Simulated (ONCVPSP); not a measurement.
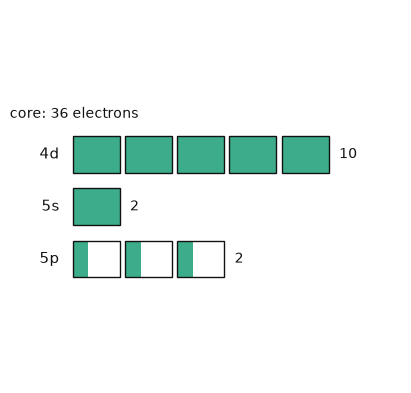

Fig. 1: The valence shells of the reference configuration: a box for each of the 2l + 1 orbitals, shaded by the share of the shell that is filled, with the electron count at the right.

**Pseudopotential generation, with input and output: Sn**

System: tin (Sn, Z = 50), core [Kr], reference valence 4d10 5s2 5p2, valence charge 14.
Method: ONCV potential, PBEsol, scalar-relativistic, made with ONCVPSP 4.0.1.

**Input**
```
# ATOM AND REFERENCE CONFIGURATION
# atsym  z   nc   nv     iexc    psfile
  Sn 50.00    8    3  -116133      upf
#
#   n    l    f
    1    0    2.00
    2    0    2.00
    2    1    6.00
    3    0    2.00
    3    1    6.00
    3    2   10.00
    4    0    2.00
    4    1    6.00
    4    2   10.00
    5    0    2.00
    5    1    2.00
#
# PSEUDOPOTENTIAL AND OPTIMIZATION
# lmax
    2
#
#   l,   rc,      ep,       ncon, nbas, qcut
    0    2.05    0.00    4    7    3.70
    1    1.90    0.00    4    7    3.90
    2    1.70    0.00    4    8    8.40
#
# LOCAL POTENTIAL
# lloc, lpopt,  rc(5),   dvloc0
    4    2    1.25    0.00
#
# VANDERBILT-KLEINMAN-BYLANDER PROJECTORs
# l, nproj, debl
    0    2    3.20
    1    2    3.20
    2    2    3.30
#
# MODEL CORE CHARGE
# icmod, fcfact, rcfact
    0    0.00    0.00
#
# LOG DERIVATIVE ANALYSIS
# epsh1, epsh2, depsh
   -2.00    5.00    0.02
#
# OUTPUT GRID
# rlmax, drl
    6.00    0.01
#
# TEST CONFIGURATIONS
# ncnf
    4
# nvcnf
#   n    l    f
    3
    4    2   10.00
    5    0    2.00
    5    1    1.00
#
    3
    4    2   10.00
    5    0    2.00
    5    1    0.00
#
    3
    4    2   10.00
    5    0    1.00
    5    1    0.00
#
    3
    4    2   10.00
    5    0    0.00
    5    1    0.00
#
```

Hardware: 1 CPU thread, shared host.

Launched with:
```bash
oncvpsp.x < Sn.dat > Sn.out
```

**The program's output (extracts)**
```
ONCVPSP  (Optimized Norm-Conservinng Vanderbilt PSeudopotential)
scalar-relativistic version 4.0.1

#   n    l    f        energy (Ha)
    1    0    2.00    -1.0656935E+03
    2    0    2.00    -1.6089060E+02
    2    1    6.00    -1.4445614E+02
    3    0    2.00    -3.1038288E+01
    3    1    6.00    -2.5668682E+01
    3    2   10.00    -1.7396687E+01
    4    0    2.00    -4.9150172E+00
    4    1    6.00    -3.2914150E+00
    4    2   10.00    -9.4784630E-01
    5    0    2.00    -3.8937506E-01
    5    1    2.00    -1.3629713E-01

Reference configufation results
  iterations    25
  all-electron total energy (Ha)   -6.17445273D+03

Begin loop to  construct optimized pseudo wave functions
and semi-local pseudopoentials for all angular momenta

   Wellstate for l =  0  n =  7
     eigenvalue =   2.8106
     asymptotic potential =   3.3106
     half-point radius =  3.5165

Calculating optimized projector #   1

 for l=   0

    Fraction of norm inside rc  0.383531
    Optimizing pswf for qcut=   3.71 a_B^-1,  ecut=   6.88 Ha
    Residual kinetic energy error=  4.75D-04 Ha
 ERROR pspot:  first pseudo wave function has node,          program will stop
 ERROR pspot: try changing psp parameters for this l
```

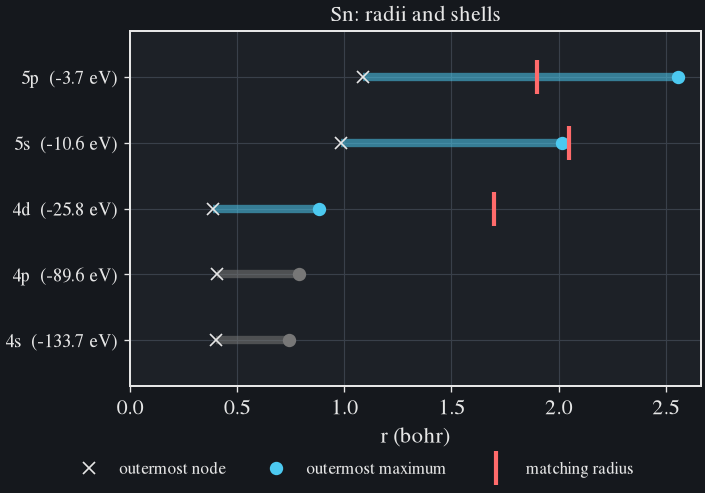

Fig. 2: Outer shells of the all-electron reference atom: each bar runs from the outermost node (or the nucleus) to the outermost maximum of u(r); the tick is the radius chosen for the pseudo-wave. Shells without a tick have no pseudo-wave of their own. Levels, nodes and maxima are from ld1.x, scalar-relativistic.

- Radii against the shells: 4d: 1.70 bohr, outside the maximum; 5s: 2.05 bohr, outside the maximum; 5p: 1.90 bohr, between node and maximum.

**What the run reported**

- outcome: ended with an error

**What went wrong**

The generator stopped with the message “ERROR pspot: first pseudo wave function has node, program will stop”. In words: the optimised pseudo-wave of the first projector has a node, so the radial equation cannot be inverted for a potential. It was at work on the s channel when it stopped.

The ONCVPSP run behind this lasted 0.37 s of wall time on one thread (processor not recorded).
